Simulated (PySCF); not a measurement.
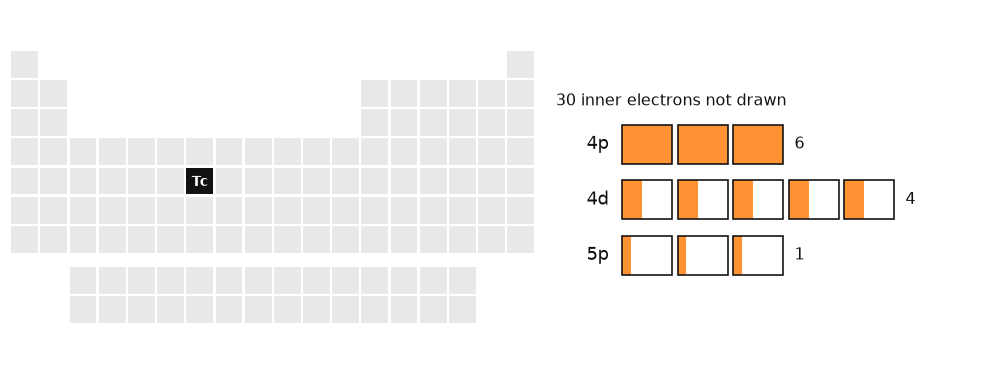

Left, the place of technetium in the periodic table; right, the outer shells of the nominal configuration: a box for each of the 2l + 1 orbitals, shaded by the share of the shell that is filled, with the electron count at the right.

# Atomic calculation, with input and output: Tc²⁺

- system: Tc²⁺, configuration 1s2 2s2 2p6 3s2 3p6 3d10 4s2 4p6 4d4 5p1, multiplicity 6.
- method: unrestricted r2SCAN, dyall-av2z, non-relativistic, point nucleus (PySCF)

### Input
```python
from pyscf import gto, scf, dft, mp, cc
import basis_set_exchange as bse
mol = gto.M(atom="Tc 0 0 0", charge=2, spin=5, symmetry="D2h",
            basis=gto.basis.parse(bse.get_basis("dyall-av2z", elements=["Tc"], fmt="nwchem")))
mf = dft.UKS(mol, xc="R2SCAN")
mf.irrep_nelec = {'Ag': (7, 6), 'B1g': (2, 1), 'B2g': (2, 1), 'B3g': (2, 1), 'B1u': (4, 3), 'B2u': (3, 3), 'B3u': (3, 3)}
mf.kernel()
```

The script is an equivalent of what the driver set up; the driver started from orbitals of its own, so the log can be shorter than this script's would be, and it computed the properties (radii, ⟨L²⟩, response) afterwards. It held the occupations shell by shell, which the script's counts by irreducible representation don't always enforce.

### Log (extracts)
```
damping factor = 0
level_shift factor = 0
DIIS = <class 'pyscf.scf.diis.CDIIS'>
diis_start_cycle = 1
diis_space = 10
diis_damp = 0
SCF conv_tol = 1e-09
SCF conv_tol_grad = None
number electrons alpha = 23  beta = 18
XC functionals = R2SCAN
    J. W. Furness, A. D. Kaplan, J. Ning, J. P. Perdew, and J. Sun.,  J. Phys. Chem. Lett. 11, 8208-8215 (2020)
    J. W. Furness, A. D. Kaplan, J. Ning, J. P. Perdew, and J. Sun.,  J. Phys. Chem. Lett. 11, 9248-9248 (2020)
    J. W. Furness, A. D. Kaplan, J. Ning, J. P. Perdew, and J. Sun.,  J. Phys. Chem. Lett. 11, 8208-8215 (2020)
    J. W. Furness, A. D. Kaplan, J. Ning, J. P. Perdew, and J. Sun.,  J. Phys. Chem. Lett. 11, 9248-9248 (2020)
cycle= 1 E= -4205.64323843711  delta_E= -0.0155  |g|= 0.0288  |ddm|= 0.158
cycle= 2 E= -4205.64331408817  delta_E= -7.57e-05  |g|= 0.00858  |ddm|= 0.0205
cycle= 3 E= -4205.64332042853  delta_E= -6.34e-06  |g|= 0.001  |ddm|= 0.00577
cycle= 4 E= -4205.64332066346  delta_E= -2.35e-07  |g|= 0.000686  |ddm|= 0.00138
cycle= 5 E= -4205.64332071788  delta_E= -5.44e-08  |g|= 5.28e-05  |ddm|= 0.000413
cycle= 6 E= -4205.64332071959  delta_E= -1.71e-09  |g|= 3.13e-06  |ddm|= 0.000178
cycle= 7 E= -4205.64332071961  delta_E= -1.27e-11  |g|= 3.45e-07  |ddm|= 2.34e-05
converged SCF energy = -4205.64332071961  <S^2> = 8.7510504  2S+1 = 6.0003501
```

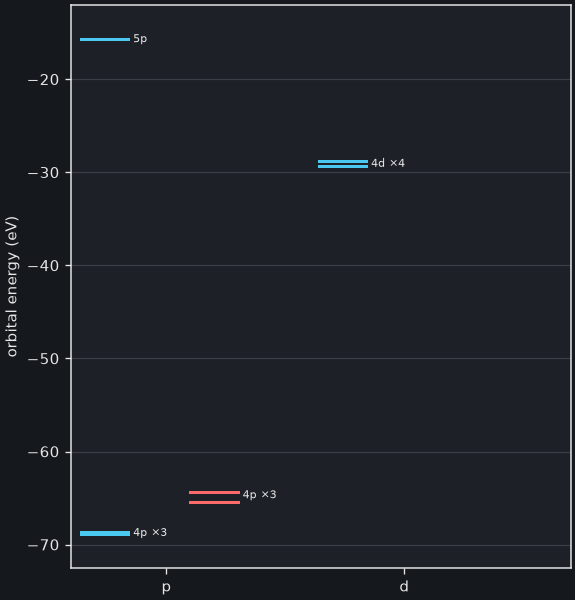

Orbital energies of the mean field, from the top down to −68.8 eV, by angular momentum, α spin at the left of each column and β at the right; ×n counts the orbitals under one label. Empty levels that the record names by l alone aren't drawn. The highest filled orbital is 5p α at −15.7 eV, the lowest empty one d α at −28.0 eV.

### Results in brief

```
      quantity                      value
       outcome                  converged
  total energy         −4205.6433 hartree
kinetic energy          4203.7324 hartree
          ⟨S²⟩                      8.751
          ⟨L²⟩                       8.01
SCF iterations                          7
      hardware  1 CPU thread, shared host
      CPU time    8.1 s (integrals apart)
```

### Remarks

The driver held the occupations shell by shell, and empty d and s levels lie below the filled 5p. Relativity is left out, which matters for an atom this heavy. This is not the ground configuration of the species. ⟨L²⟩ departs from that of the intended term, so the determinant mixes terms.
